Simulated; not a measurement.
## Single-point calculation, with input and output: CN

CN, multiplicity 2, computed with wB97M-V/def2-TZVPP, UKS.

The geometry was optimised with B3LYP/def2-SVP.

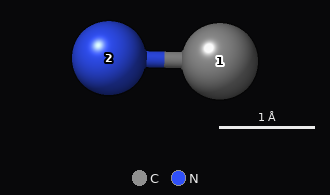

Figure 1. The structure as given in the input (ball-and-stick view, seen at a tilt; atoms are numbered from 1 in the order of the input).

Input:
```yaml
crystal:
  periodic: [false, false, false]
  atoms:
    - {symbol: C, position_ang: [0.349592, -0.690518, 0.486175]}
    - {symbol: "N", position_ang: [0.789608, -1.565782, 1.126725]}
basis:
  gaussian: {orbitals: def2-TZVPP}
magnetization: {spin_polarized: true, initial_magnetization: 1}
hamiltonian: {xc: {name: wB97M-V}}
```

Run on 1 thread of Arm Neoverse V1, 112 GiB of memory available, shared host.

Run as:
```bash
dft run molecule.yaml --threads 1 --pin off --max-ram 3480MiB --events-out events.jsonl --progress --plain --runs-dir runs
```

The program's output:
```
Functional definition: wB97M-V
  name "wB97M-V"
  parameter omega = 0.3/bohr
  parameter cx = 0.15
  parameter cx01 = 1.007
  parameter cx10 = 0.259
  parameter css00 = 0.443
  parameter css04 = -1.437
  parameter css10 = -4.535
  parameter css20 = -3.390
  parameter css43 = 4.278
  parameter cos00 = 1.000
  parameter cos10 = 1.358
  parameter cos20 = 2.924
  parameter cos21 = -8.812
  parameter cos60 = -1.390
  parameter cos61 = 9.142
  parameter b = 6.0
  parameter c = 0.01
  gx(w, u) = 1 - cx + cx01*u + cx10*w
  gss(w, u) = css00 + css04*u^4 + css10*w + css20*w^2 + css43*w^4*u^3
  gos(w, u) = cos00 + cos10*w + (cos20 + cos21*u)*w^2 + (cos60 + cos61*u)*w^6
  exchange = spin_sum(e_x_unif_sr(omega)*gx(b97_w, b97_u_x)) + cx*exact_x_sr(omega) + exact_x_lr(omega)
  correlation = spin_sum(e_c_pw_mod_same_spin*gss(b97_w, b97_u_same))
      + integral(e_c_pw_mod_opposite_spin*gos(b97_w_opposite, b97_u_opposite)) + vv10(b, c)
335 factors; their error is unknown
69 factors; integrals over basis functions are off by at most 5.3e-5 eV
mean field evaluation 1: about -2520.7306 eV, gradient 2.4e1 eV
mean field evaluation 2: about -2516.1484 eV, gradient 4.2e1 eV
mean field evaluation 4: about -2522.9567 eV, gradient 8.1e-1 eV
mean field evaluation 8: about -2523.0006 eV, gradient 1.1e-1 eV
mean field evaluation 16: about -2523.0073 eV, gradient 4.5e-5 eV
mean field -2523.00733400 eV, -92.7188093688 hartree, gradient 1.5e-5 eV, S^2 0.760459; 1 other end points of the search recorded, 0 dependent functions left out
reference -2523.00736064 eV, -92.7188103479 hartree; 7, 6 occupied and 55, 56 virtual orbitals, 335 factors
Total energy: -2523.00736064 eV, -92.7188103479 hartree
```

Key numbers:

- outcome: converged
- total energy: −92.718810 hartree
- basis functions: 62
- ⟨S²⟩: 0.760
- SCF solution under orbital rotations: stable
- wall time: 6.3 s
- peak memory: 0.14 GiB
